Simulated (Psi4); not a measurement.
**C3H5N (isocyanoethane) at DSD-PBEP86/cc-pVDZ (density fitting for correlation)**

What is the vertical singlet–triplet gap of C3H5N (isocyanoethane) at DSD-PBEP86/cc-pVDZ (density fitting for correlation)? 

The calculation is run with Psi4 1.11.

2 further runs of the same task are left out: 2 set aside as unsound or not needed.

### 1 The system as given

C3H5N: 9 atoms, total charge 0, spin state singlet. As SMILES, `[C-]#[N+]CC`. The coordinates come from a PBE0-D4/def2-TZVP relaxation.

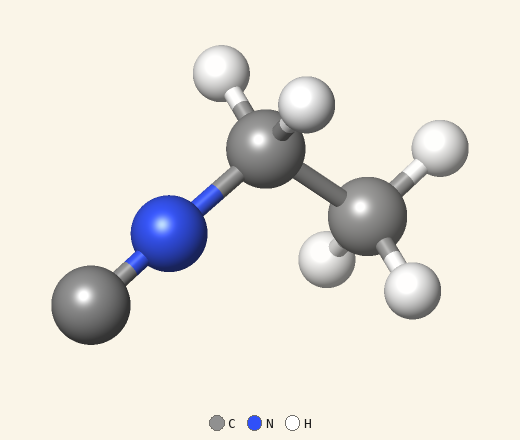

The structure, seen from a chosen angle (carbon grey, nitrogen blue, hydrogen white).

### 2 The energy at DSD-PBEP86/cc-pVDZ (density fitting for correlation)

The input, input.dat:

```
memory 2200 MB

molecule {
  0 1
  C      1.232650     0.046730    -2.266050
  N      0.858980     0.253530    -1.182610
  C      0.382160     0.480090     0.131970
  C     -0.724640    -0.489270     0.504440
  H      1.227830     0.386240     0.818170
  H      0.029280     1.513070     0.189220
  H     -0.368360    -1.519080     0.457970
  H     -1.572560    -0.386940    -0.173920
  H     -1.065320    -0.284360     1.520790
  units angstrom
  symmetry c1
  no_reorient
  no_com
}

set {
  basis                cc-pVDZ
  puream               true
  e_convergence        1e-09
  d_convergence        1e-08
  scf_type             pk
  dft_radial_points    99
  dft_spherical_points 590
  num_frozen_docc      4
}

energy('dsd-pbep86')
```

On the command line:

```sh
psi4 -n 1 input.dat output.dat
```

output.dat:

```text
[...]
  Running in c1 symmetry.
[...]
  Nuclear repulsion =  105.715644660212376
[...]
  Multiplicity = 1
[...]
  Nalpha       = 15
  Nbeta        = 15
[...]
    Number of basis functions: 81
[...]
   @RKS iter   1:  -171.28886582891155   -7.31285e-01   4.70614e-03 ADIIS/DIIS
[...]
   @RKS iter  12:  -171.37434910652792   -6.93490e-12   3.96975e-09 DIIS
[...]
    Orbital Energies [Eh]
    ---------------------
    Doubly Occupied:
       1A    -15.161260     2A    -10.937392     3A    -10.897629
       4A    -10.878221     5A     -1.169183     6A     -0.983836
       7A     -0.842392     8A     -0.673373     9A     -0.612282
      10A     -0.555161    11A     -0.506789    12A     -0.497041
      13A     -0.422489    14A     -0.419778    15A     -0.407419
[...]
  @RKS Final Energy:  -171.37434910652792
   => Energetics <=
    Nuclear Repulsion Energy =            105.7156446602123765
    One-Electron Energy =                -439.1525316604643763
    Two-Electron Energy =                 169.1860529855813127
    DFT Exchange-Correlation Energy =      -7.1235150918572403
    Empirical Dispersion Energy =           0.0000000000000000
    VV10 Nonlocal Energy =                  0.0000000000000000
    Total Energy =                       -171.3743491065279159
[...]
 Multipole Moments:
 ------------------------------------------------------------------------------------
     Multipole            Electronic (a.u.)      Nuclear  (a.u.)        Total (a.u.)
 ------------------------------------------------------------------------------------
 L = 1.  Multiply by 2.5417464519 to convert [e a0] to [Debye]
 Dipole X            :        -18.6906965           18.1503470           -0.5403495
 Dipole Y            :         -3.0441930            3.2294286            0.1852356
 Dipole Z            :         30.1686922          -28.8067583            1.3619339
 Magnitude           :                                                    1.4768730
[...]
```

Run time: 20 s. Hardware: 1 thread of Intel Xeon Platinum 8259CL at 2.50GHz (Skylake/Cascade Lake), shared host; peak memory 1.4 GiB.

### 3 The triplet

The input, c3h5n.xyz:

```xyz
9
C3H5N
C      1.232650     0.046730    -2.266050
N      0.858980     0.253530    -1.182610
C      0.382160     0.480090     0.131970
C     -0.724640    -0.489270     0.504440
H      1.227830     0.386240     0.818170
H      0.029280     1.513070     0.189220
H     -0.368360    -1.519080     0.457970
H     -1.572560    -0.386940    -0.173920
H     -1.065320    -0.284360     1.520790
```

The input, c3h5n.py:

```python
import psi4

psi4.set_memory(2200000000)
psi4.set_num_threads(1)
psi4.set_output_file('run.log', False)

with open('c3h5n.xyz') as f:
    atoms = ''.join(f.readlines()[2:])
geom = psi4.geometry('0 3\n' + atoms + 'symmetry c1')

options = {'reference': 'uks', 'puream': True, 'e_convergence': 1e-09, 'd_convergence': 1e-08, 'scf_type': 'pk', 'dft_radial_points': 99, 'dft_spherical_points': 590, 'num_frozen_docc': 4, 'maxiter': 100}
psi4.set_options(options)

result = psi4.energy("dsd-pbep86/cc-pVDZ", molecule=geom)
print(f'dsd-pbep86/cc-pVDZ energy: {result:.10f} Eh')
```

On the command line:

```sh
python c3h5n.py
```

run.log:

```text
[...]
  Running in c1 symmetry.
[...]
  Nuclear repulsion =  105.715644660212362
[...]
  Multiplicity = 3
[...]
  Nalpha       = 16
  Nbeta        = 14
[...]
    Number of basis functions: 81
[...]
   @UKS iter   1:  -171.03463353998799   -4.77053e-01   5.91548e-03 ADIIS/DIIS
[...]
   @UKS iter  17:  -171.16767708044517   -5.11591e-12   9.44267e-09 DIIS
[...]
   @S^2 Observed:                2.056727929E+00
[...]
    Orbital Energies [Eh]
    ---------------------
    Alpha Occupied:
       1A    -15.134077     2A    -10.939306     3A    -10.920530
       4A    -10.856077     5A     -1.156495     6A     -0.970139
       7A     -0.828555     8A     -0.669207     9A     -0.589049
      10A     -0.575387    11A     -0.553282    12A     -0.487616
      13A     -0.478371    14A     -0.459197    15A     -0.416499
      16A     -0.173571
    Alpha Virtual:
      17A      0.107581    18A      0.141517    19A      0.186928
      20A      0.200242    21A      0.216548    22A      0.246239
      23A      0.300529    24A      0.320843    25A      0.380969
[...]
  @UKS Final Energy:  -171.16767708044517
   => Energetics <=
    Nuclear Repulsion Energy =            105.7156446602123623
    One-Electron Energy =                -439.2662203381510153
    Two-Electron Energy =                 169.5171599999648038
    DFT Exchange-Correlation Energy =      -7.1342614024713411
    Empirical Dispersion Energy =           0.0000000000000000
    VV10 Nonlocal Energy =                  0.0000000000000000
    Total Energy =                       -171.1676770804451735
[...]
 Multipole Moments:
 ------------------------------------------------------------------------------------
     Multipole            Electronic (a.u.)      Nuclear  (a.u.)        Total (a.u.)
 ------------------------------------------------------------------------------------
 L = 1.  Multiply by 2.5417464519 to convert [e a0] to [Debye]
 Dipole X            :          3.2548922           -3.4250241           -0.1701319
 Dipole Y            :          0.6666920           -0.5891335            0.0775585
 Dipole Z            :         -5.0091582            5.4722932            0.4631350
 Magnitude           :                                                    0.4994539
[...]
```

The script printed:

```text
dsd-pbep86/cc-pVDZ energy: -171.4420841504 Eh
```

Wall time 37 s (1 thread of Intel Xeon Platinum 8259CL at 2.50GHz (Skylake/Cascade Lake), shared host); peak memory 1.4 GiB.

### 4 Results

Level: DSD-PBEP86/cc-pVDZ (density fitting for correlation), 4 core orbitals frozen.

| quantity | value |
| --- | --- |
| singlet: total energy | -171.66958 Eh |
| singlet: HOMO energy (SCF part's orbitals) | -11.09 eV |
| singlet: LUMO energy (SCF part's orbitals) | 3.20 eV |
| singlet: HOMO–LUMO gap (SCF part's orbitals) | 14.28 eV |
| triplet: total energy | -171.44208 Eh |
| triplet: HOMO energy (SCF part's orbitals) (highest over α and β) | -4.72 eV |
| triplet: LUMO energy (SCF part's orbitals) (lowest over α and β) | -1.04 eV |
| triplet: ⟨S²⟩ | 2.057 |
| vertical energy of the triplet above the singlet | 6.191 eV |

In words: At this shape the triplet lies 6.19 eV (597 kJ/mol) above the singlet.
